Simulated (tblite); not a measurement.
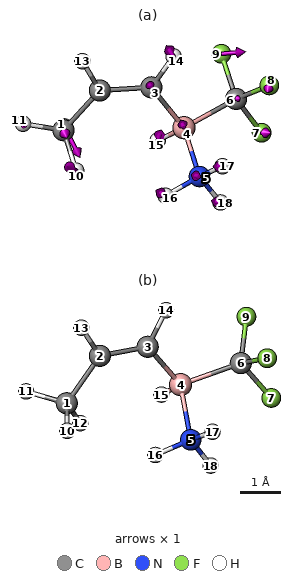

The structure of C₄H₉BF₃N before (top) and after (bottom) a relaxation, at one scale. The purple arrows give the displacements, at their true length.

The picture is a ball-and-stick view, seen at a tilt.

All numbers below come from GFN2-xTB geometry optimisation, gas phase (tblite 0.8.0). 

> What changed between the two?

The atom that moves furthest after the best rigid fit is H12 (1.06 Å). Largest moves by element: H 1.06 Å, F 0.66 Å, C 0.41 Å, N 0.37 Å, B 0.35 Å. Near-neighbour distances that change, for instance: B4–N5 1.539 → 1.635 Å, C6–F9 1.387 → 1.342 Å, N5–H16 1.046 → 1.016 Å, C1–H10 1.115 → 1.093 Å. Bond angles that change, for instance: N5–B4–C6 110.4° → 101.4°, B4–C6–F9 109.4° → 116.7°, C3–B4–H15 109.6° → 116.7°. Among other motions, groups turn about C1–C2 by about 40°, C3–B4 by about 25°. After 160 geometry steps the energy has fallen by 0.494 eV.

Run time: the GFN2-xTB geometry optimisation behind this (18 atoms in its input) needed 0.9 s of wall time on one thread of Arm Neoverse V2, with a peak memory of 0.18 GiB. The host was shared with other jobs.
